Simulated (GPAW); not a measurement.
# Work function of 1T-CdCl2 monolayer at several levels

How far do functional and basis move the work function of 1T-CdCl2 monolayer? Where a layer proves gapped, the work function hangs on where the smearing puts the Fermi level, and the band edges take its place.

Main program and level: GPAW 26.7.0; GPAW, PAW setups; layer in a repeated cell with vacuum, relaxation of atoms and in-plane cell, in the first sound run; inputs show where later runs differ.

## Step 1: Starting point

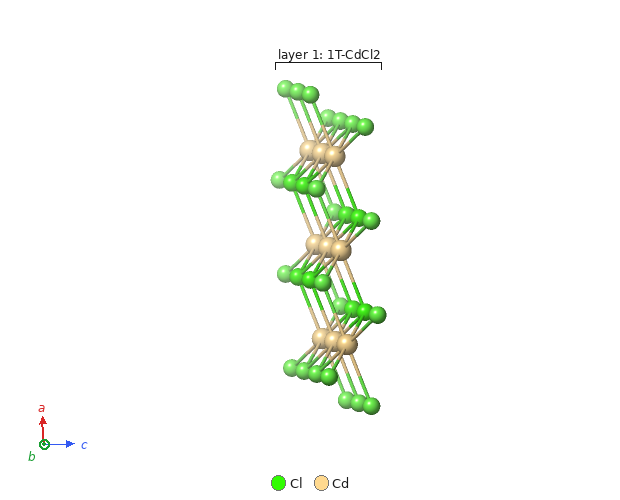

The cell as given, from the side, with the c axis across the page (chlorine green, cadmium orange). 2×2×1 cells are drawn. Some periodic images of atoms are drawn too.

The cell holds 3 atoms: 2 Cl and 1 Cd. Cell: a = 3.910 Å, b = 3.910 Å, c = 15.789 Å, α = 90.0°, β = 90.0°, γ = 120.0°. Vacuum lies along c.

## Step 2: Relaxation

The atoms are relaxed first, since the surface dipole, and with it the work function, follows the positions of the outer layers.

Contents of run.py:

```python
import json
import numpy as np
from ase import Atoms
from ase.filters import FrechetCellFilter
from ase.optimize import BFGS
from gpaw import GPAW, PW

slab = Atoms(
    ['Cl', 'Cd', 'Cl'],
    positions=[
        [1.95500, 1.12872, 7.00000],
        [0.00000, 0.00000, 7.89443],
        [-0.00000, 2.25744, 8.78885]],
    cell=[[3.91, 0.0, 0.0], [-1.955, 3.38616, 0.0], [0.0, 0.0, 15.7889]],
    pbc=[True, True, True])

slab.calc = GPAW(mode=PW(600), xc='PBE', kpts={'size': (9, 9, 1), 'gamma': True},
                 occupations={'name': 'fermi-dirac', 'width': 0.05}, nbands='160%',
                 convergence={'density': 1e-05}, maxiter=200,
                 symmetry={'tolerance': 1e-3}, txt='slab.txt')
result = {}
# The in-plane cell is free; stress needs a cell that repeats along all three vectors
path = []
opt = BFGS(FrechetCellFilter(slab, mask=[1, 1, 0, 0, 0, 1]), maxstep=0.2)
opt.attach(lambda: path.append((slab.get_potential_energy(), slab.positions.tolist(), slab.get_forces().tolist())))
result['relaxed'] = bool(opt.run(fmax=0.02, steps=45))
result['path'] = path
result['cell'] = slab.cell.tolist()
print('in-plane lattice', slab.cell.cellpar().round(4)[[0, 1, 5]])
energy = slab.get_potential_energy()
fermi = slab.calc.get_fermi_level()
v = slab.calc.get_electrostatic_potential().mean((0, 1)) - fermi
n = slab.calc.get_pseudo_density().mean((0, 1))
L = slab.cell[2, 2]
z = np.arange(len(v)) * L / len(v)
low, high = slab.positions[:, 2].min(), slab.positions[:, 2].max()
below, above = np.interp([low - 4.8, high + 4.8], z, v)
slopes = [np.interp(x, z, np.gradient(v, z)) for x in (low - 4.8, high + 4.8)]
eps = np.array([[slab.calc.get_eigenvalues(k, s) for k in range(len(slab.calc.get_ibz_k_points()))]
                for s in range(slab.calc.get_number_of_spins())]) - fermi
top, bottom = eps[eps < 0].max(), eps[eps > 0].min()
dipole = slab.get_dipole_moment()[2]
print(f'energy {energy:.4f} eV, Fermi level {fermi:.4f} eV, dipole {dipole:.5f} e A')
print(f'potential 4.8 A off the faces, from the Fermi level: lower {below:.4f} eV, upper {above:.4f} eV')
print(f'slope of the potential there: lower {slopes[0]:.5f}, upper {slopes[1]:.5f} eV/A')
print(f'nearest levels on the mesh: {top:.4f} and {bottom:.4f} eV')
print('magnetic moment', round(slab.get_magnetic_moment(), 3))
result.update(energy=energy, fermi=fermi, dipole=dipole, below=below, above=above, slopes=slopes, edges=[top, bottom],
              z=z.tolist(), v=v.tolist(), n=n.tolist(), positions=slab.positions.tolist(),
              forces=slab.get_forces(apply_constraint=False).tolist(), moments=slab.get_magnetic_moments().tolist())
json.dump(result, open('result.json', 'w'))
```

Launch:

```bash
> OMP_NUM_THREADS=1 OPENBLAS_NUM_THREADS=1 python run.py
```

The log of the run:

```text
Step          Energy          fmax
BFGS:    0       -5.892117        3.969153
BFGS:    1       -6.634639        2.916591
BFGS:    2       -7.494414        1.147809
BFGS:    3       -7.607204        0.628132
BFGS:    4       -7.636478        0.491552
BFGS:    5       -7.657203        0.608174
BFGS:    6       -7.701400        0.716377
BFGS:    7       -7.759981        0.685135
BFGS:    8       -7.817105        0.450596
BFGS:    9       -7.849329        0.144930
BFGS:   10       -7.853020        0.009534
in-plane lattice [  3.8914   3.8914 120.    ]
energy -7.8530 eV, Fermi level -3.5034 eV, dipole -0.00053 e A
potential 4.8 A off the faces, from the Fermi level: lower 6.8390 eV, upper 6.8405 eV
slope of the potential there: lower -0.00045, upper -0.00043 eV/A
nearest levels on the mesh: -1.1832 and 2.7186 eV
magnetic moment 0.0
```

Elapsed: 5.1 min, on 1 thread of Arm Neoverse V2, shared host; peak memory 0.34 GiB.

This step gave:

```yaml
dipole_along_the_normal: -5.27e-4 e·Å
levels_nearest_the_fermi_level_on_the_mesh: -1.183, 2.719 eV from the Fermi level
```

Table of electrostatic potential energy of an electron (without an applied field's), less the Fermi level, planar mean by z:

```csv
z (Å),"electrostatic potential energy of an electron (without an applied field's), less the Fermi level, planar mean (eV)"
0,6.84
1,6.84
2,6.84
3,6.84
4,6.83
5,6.57
6,-0.513
7,-2.29
8,-9.93
9,-5.25
10,3.08
11,6.71
12,6.84
13,6.84
14,6.84
15,6.84
```

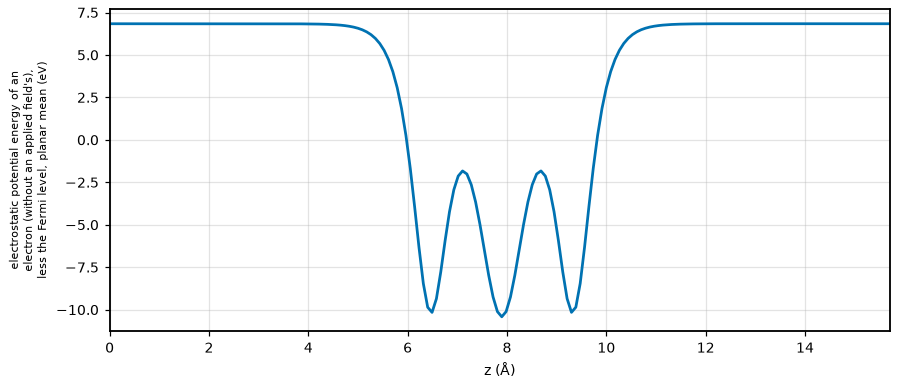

Electrostatic potential energy of an electron (without an applied field's), less the Fermi level, planar mean, plotted against z.

The pseudo valence density, planar mean by z:

```csv
z (Å),"pseudo valence density, planar mean (e/Å³)"
2,0
4,5.9e-4
6,0.309
8,0.848
10,0.207
12,3.0e-4
14,0
```

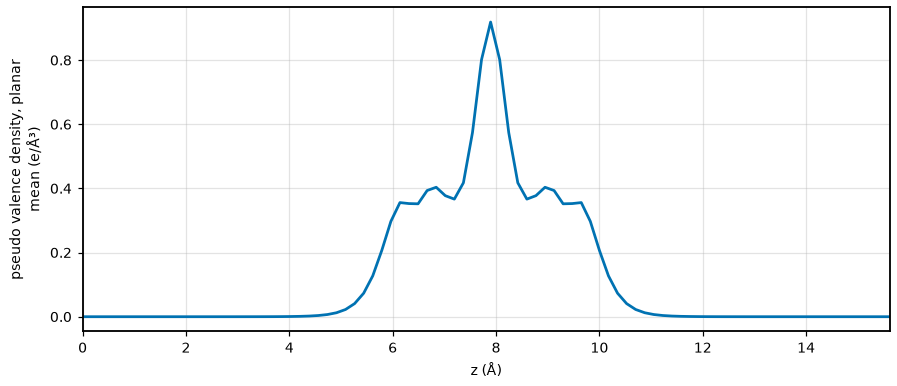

Pseudo valence density, planar mean, plotted against z.

The relaxation lowered the energy of the cell by 1.96 eV (energies extrapolated to zero smearing; the optimiser's log prints free energies). The largest force left on a free atom is 0.0068 eV/Å.

## Step 3: Plane waves, PBE

The work function is the vacuum plateau of the electrostatic potential less the Fermi level; a dipole layer lets the two faces have plateaus of their own.

This step: GPAW, PAW setups; slab in vacuum (GPAW 26.7.0).

The cell differs from the one that the last finished run ended in (c 15.789 → 16.883 Å).

run.py: that of step 2 with these lines changed.

```diff
@@ -3,4 +3,2 @@
 from ase import Atoms
-from ase.filters import FrechetCellFilter
-from ase.optimize import BFGS
 from gpaw import GPAW, PW
@@ -10,21 +8,14 @@
     positions=[
-        [1.95500, 1.12872, 7.00000],
-        [0.00000, 0.00000, 7.89443],
-        [-0.00000, 2.25744, 8.78885]],
-    cell=[[3.91, 0.0, 0.0], [-1.955, 3.38616, 0.0], [0.0, 0.0, 15.7889]],
-    pbc=[True, True, True])
+        [1.94569, 1.12334, 7.00000],
+        [-0.00000, 0.00000, 8.44155],
+        [-0.00000, 2.24669, 9.88309]],
+    cell=[[3.89137, 0.0, 0.0], [-1.94569, 3.37003, 0.0], [0.0, 0.0, 16.8831]],
+    pbc=[True, True, False])
 
-slab.calc = GPAW(mode=PW(600), xc='PBE', kpts={'size': (9, 9, 1), 'gamma': True},
+slab.calc = GPAW(mode=PW(400), xc='PBE', kpts={'size': (9, 9, 1), 'gamma': True},
                  occupations={'name': 'fermi-dirac', 'width': 0.05}, nbands='160%',
                  convergence={'density': 1e-05}, maxiter=200,
+                 poissonsolver={'dipolelayer': 'xy'},
                  symmetry={'tolerance': 1e-3}, txt='slab.txt')
 result = {}
-# The in-plane cell is free; stress needs a cell that repeats along all three vectors
-path = []
-opt = BFGS(FrechetCellFilter(slab, mask=[1, 1, 0, 0, 0, 1]), maxstep=0.2)
-opt.attach(lambda: path.append((slab.get_potential_energy(), slab.positions.tolist(), slab.get_forces().tolist())))
-result['relaxed'] = bool(opt.run(fmax=0.02, steps=45))
-result['path'] = path
-result['cell'] = slab.cell.tolist()
-print('in-plane lattice', slab.cell.cellpar().round(4)[[0, 1, 5]])
 energy = slab.get_potential_energy()
```

The log of the run:

```text
energy -7.6898 eV, Fermi level -2.6700 eV, dipole -0.00016 e A
potential 4.8 A off the faces, from the Fermi level: lower 5.7904 eV, upper 5.7915 eV
slope of the potential there: lower -0.00003, upper 0.00003 eV/A
nearest levels on the mesh: -2.2318 and 1.6671 eV
magnetic moment 0.0
```

Elapsed: 14 s, on 1 thread; peak memory 0.18 GiB.

Numbers from this step:

```
dipole along the normal                    : -1.57e-4 e·Å
levels nearest the Fermi level on the mesh : -2.232, 1.667 eV from the Fermi level
upper work function                        : 5.791 eV
lower work function                        : 5.790 eV
upper ionisation energy                    : 8.023 eV
```

Electrostatic potential energy of an electron (without an applied field's), less the Fermi level, planar mean against z:

```csv
z (Å),"electrostatic potential energy of an electron (without an applied field's), less the Fermi level, planar mean (eV)"
0,5.79
1,5.79
2,5.79
3,5.79
4,5.79
5,5.75
6,4.56
7,-11.0
8,-6.01
9,-4.35
10,-9.79
11,4.96
12,5.76
13,5.79
14,5.79
15,5.79
16,5.79
```

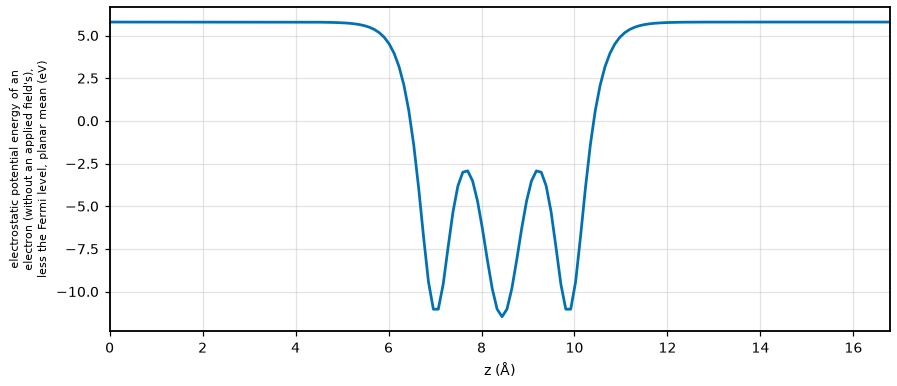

Electrostatic potential energy of an electron (without an applied field's), less the Fermi level, planar mean, plotted against z.

Pseudo valence density, planar mean against z:

```csv
z (Å),"pseudo valence density, planar mean (e/Å³)"
2,0
4,9.4e-5
6,0.0809
8,0.485
10,0.352
12,0.00182
14,2.7e-6
```

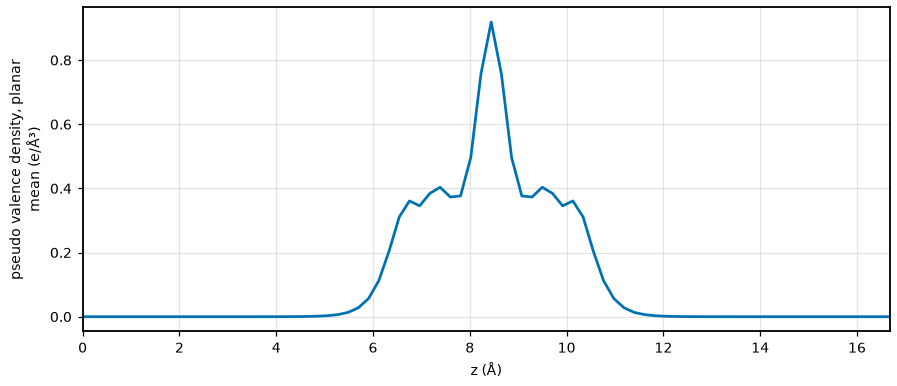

Pseudo valence density, planar mean against z.

The layer is gapped, so the Fermi level lies somewhere inside the gap, set by smearing and numerics, and these work functions are no property of the material; the band edges below the vacuum level are. The potential is flat to 2.9e-5 eV/Å where it is read, so the vacuum is wide enough.

## Step 4: OptPBE vdW: xc = "optPBE-vdW"

The same geometry under optPBE-vdW, to see how far the functional moves the levels against the vacuum (the van der Waals functionals take revPBE setups).

run.py: that of step 3 with these lines changed.

```diff
@@ -14,3 +14,3 @@
 
-slab.calc = GPAW(mode=PW(400), xc='PBE', kpts={'size': (9, 9, 1), 'gamma': True},
+slab.calc = GPAW(mode=PW(400), xc='optPBE-vdW', kpts={'size': (9, 9, 1), 'gamma': True},
                  occupations={'name': 'fermi-dirac', 'width': 0.05}, nbands='160%',
```

The log of the run:

```text
energy -33.9559 eV, Fermi level -2.7600 eV, dipole -0.00016 e A
potential 4.8 A off the faces, from the Fermi level: lower 5.9269 eV, upper 5.9279 eV
slope of the potential there: lower -0.00004, upper 0.00004 eV/A
nearest levels on the mesh: -2.3220 and 1.5826 eV
magnetic moment 0.0
```

The job ended after 21 s (1 thread; peak memory 0.32 GiB).

This step gave:

| Item | Value |
| --- | --- |
| levels nearest the Fermi level on the mesh | -2.322, 1.583 eV from the Fermi level |
| upper work function | 5.928 eV |
| lower work function | 5.927 eV |
| upper ionisation energy | 8.250 eV |

Electrostatic potential energy of an electron (without an applied field's), less the Fermi level, planar mean against z:

```csv
z (Å),"electrostatic potential energy of an electron (without an applied field's), less the Fermi level, planar mean (eV)"
0,5.93
1,5.93
2,5.93
3,5.93
4,5.92
5,5.88
6,4.64
7,-11.0
8,-6.08
9,-4.42
10,-9.78
11,5.05
12,5.89
13,5.93
14,5.93
15,5.93
16,5.93
```

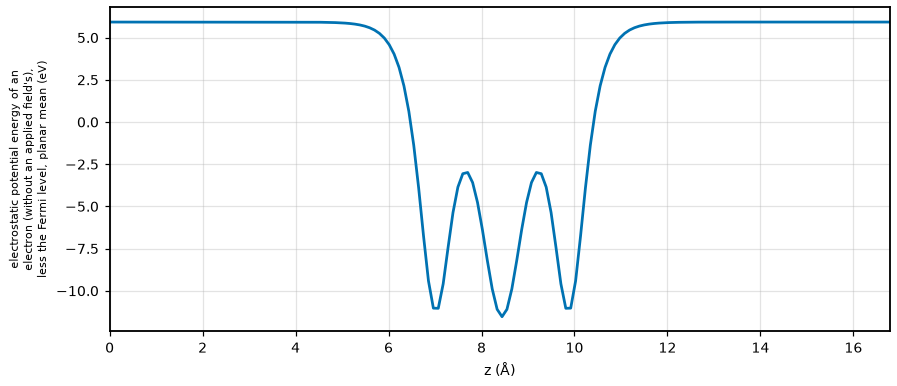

Electrostatic potential energy of an electron (without an applied field's), less the Fermi level, planar mean against z.

Pseudo valence density, planar mean against z:

```csv
z (Å),"pseudo valence density, planar mean (e/Å³)"
2,0
4,1.2e-4
6,0.0811
8,0.484
10,0.352
12,0.00201
14,3.5e-6
```

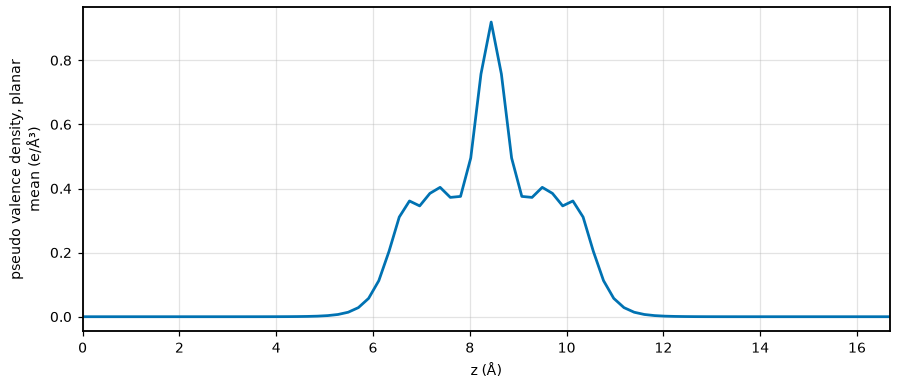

Pseudo valence density, planar mean, plotted against z.

Force by atom:

```csv
atom,x (eV/Å),y (eV/Å),z (eV/Å),size
Cl1,0.000,0.000,-0.176,0.176
Cd2,0.000,0.000,0.000,0.000
Cl3,0.000,0.000,0.176,0.176
```

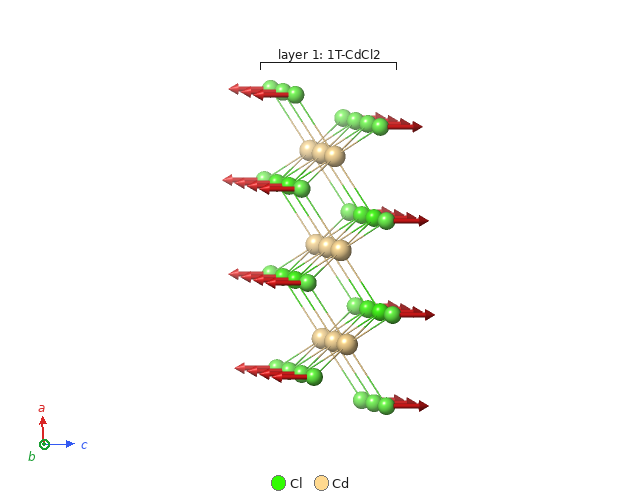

Force as arrows, the longest 0.176 eV/Å. 2×2×1 cells are drawn. Some periodic images of atoms are drawn too.

The highest filled level lies 2.32 eV under the Fermi level, so the ionisation energy from the upper face is 5.928 + 2.32 = 8.250 eV, against 8.023 eV in the base run.

## Step 5: Self-consistent run: xc = "revPBE"

The same geometry under revPBE, to see how far the functional moves the levels against the vacuum.

run.py: that of step 4 with these lines changed.

```diff
@@ -14,3 +14,3 @@
 
-slab.calc = GPAW(mode=PW(400), xc='optPBE-vdW', kpts={'size': (9, 9, 1), 'gamma': True},
+slab.calc = GPAW(mode=PW(400), xc='revPBE', kpts={'size': (9, 9, 1), 'gamma': True},
                  occupations={'name': 'fermi-dirac', 'width': 0.05}, nbands='160%',
```

The log of the run:

```text
energy -6.9951 eV, Fermi level -2.5747 eV, dipole -0.00016 e A
potential 4.8 A off the faces, from the Fermi level: lower 5.6946 eV, upper 5.6957 eV
slope of the potential there: lower -0.00003, upper 0.00003 eV/A
nearest levels on the mesh: -2.2558 and 1.7659 eV
magnetic moment 0.0
```

Run time: 15 s. Hardware: 1 thread; peak memory 0.18 GiB.

This step gave:

```
levels nearest the Fermi level on the mesh : -2.256, 1.766 eV from the Fermi level
upper work function                        : 5.696 eV
lower work function                        : 5.695 eV
upper ionisation energy                    : 7.951 eV
```

The electrostatic potential energy of an electron (without an applied field's), less the Fermi level, planar mean by z:

```csv
z (Å),"electrostatic potential energy of an electron (without an applied field's), less the Fermi level, planar mean (eV)"
0,5.70
2,5.69
4,5.69
6,4.47
8,-6.12
10,-9.88
12,5.67
14,5.70
16,5.70
```

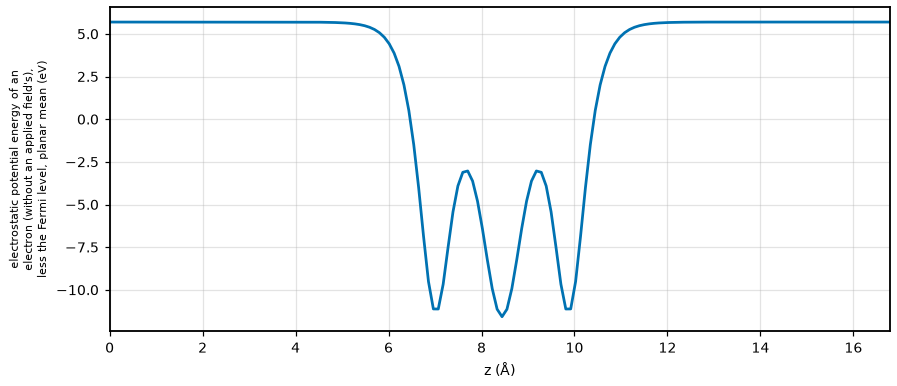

Electrostatic potential energy of an electron (without an applied field's), less the Fermi level, planar mean against z.

The highest filled level lies 2.26 eV under the Fermi level, so the ionisation energy from the upper face is 5.696 + 2.26 = 7.951 eV, against 8.023 eV in the base run.

## Step 6: Self-consistent run: xc = "LDA"

The same geometry under LDA, to see how far the functional moves the levels against the vacuum.

run.py: that of step 5 with these lines changed.

```diff
@@ -14,3 +14,3 @@
 
-slab.calc = GPAW(mode=PW(400), xc='revPBE', kpts={'size': (9, 9, 1), 'gamma': True},
+slab.calc = GPAW(mode=PW(400), xc='LDA', kpts={'size': (9, 9, 1), 'gamma': True},
                  occupations={'name': 'fermi-dirac', 'width': 0.05}, nbands='160%',
```

The log of the run:

```text
energy -9.0957 eV, Fermi level -2.9302 eV, dipole -0.00016 e A
potential 4.8 A off the faces, from the Fermi level: lower 6.0341 eV, upper 6.0351 eV
slope of the potential there: lower -0.00003, upper 0.00003 eV/A
nearest levels on the mesh: -2.1576 and 1.4787 eV
magnetic moment 0.0
```

Wall time 14 s (1 thread); peak memory 0.18 GiB.

This step gave:

```
dipole along the normal                    : -1.56e-4 e·Å
levels nearest the Fermi level on the mesh : -2.158, 1.479 eV from the Fermi level
upper work function                        : 6.035 eV
lower work function                        : 6.034 eV
upper ionisation energy                    : 8.193 eV
```

The highest filled level lies 2.16 eV under the Fermi level, so the ionisation energy from the upper face is 6.035 + 2.16 = 8.193 eV, against 8.023 eV in the base run.

## Step 7: Self-consistent run: xc = "vdW-DF2"

The same geometry under vdW-DF2, to see how far the functional moves the levels against the vacuum (the van der Waals functionals take revPBE setups).

run.py: that of step 6 with these lines changed.

```diff
@@ -14,3 +14,3 @@
 
-slab.calc = GPAW(mode=PW(400), xc='LDA', kpts={'size': (9, 9, 1), 'gamma': True},
+slab.calc = GPAW(mode=PW(400), xc='vdW-DF2', kpts={'size': (9, 9, 1), 'gamma': True},
                  occupations={'name': 'fermi-dirac', 'width': 0.05}, nbands='160%',
```

The log of the run:

```text
energy -161.6282 eV, Fermi level -2.8925 eV, dipole -0.00016 e A
potential 4.8 A off the faces, from the Fermi level: lower 6.0960 eV, upper 6.0970 eV
slope of the potential there: lower -0.00010, upper 0.00010 eV/A
nearest levels on the mesh: -2.3293 and 1.4037 eV
magnetic moment 0.0
```

Elapsed: 22 s, on 1 thread; peak memory 0.32 GiB.

This step gave:

```
dipole along the normal                    : -1.57e-4 e·Å
levels nearest the Fermi level on the mesh : -2.329, 1.404 eV from the Fermi level
upper work function                        : 6.097 eV
lower work function                        : 6.096 eV
upper ionisation energy                    : 8.426 eV
```

The highest filled level lies 2.33 eV under the Fermi level, so the ionisation energy from the upper face is 6.097 + 2.33 = 8.426 eV, against 8.023 eV in the base run.

(Part 1 of 2 ends here.)

[Logs are printed without paths, hosts, clocks, repeated set-up lines and the standing remarks that a program may print on its own settings, such as how far it seeks lower states.]

[Hosts, paths, dates, database ids (printed as entryN), source tags and the programs' standing remarks are cut or masked in the printed files.]
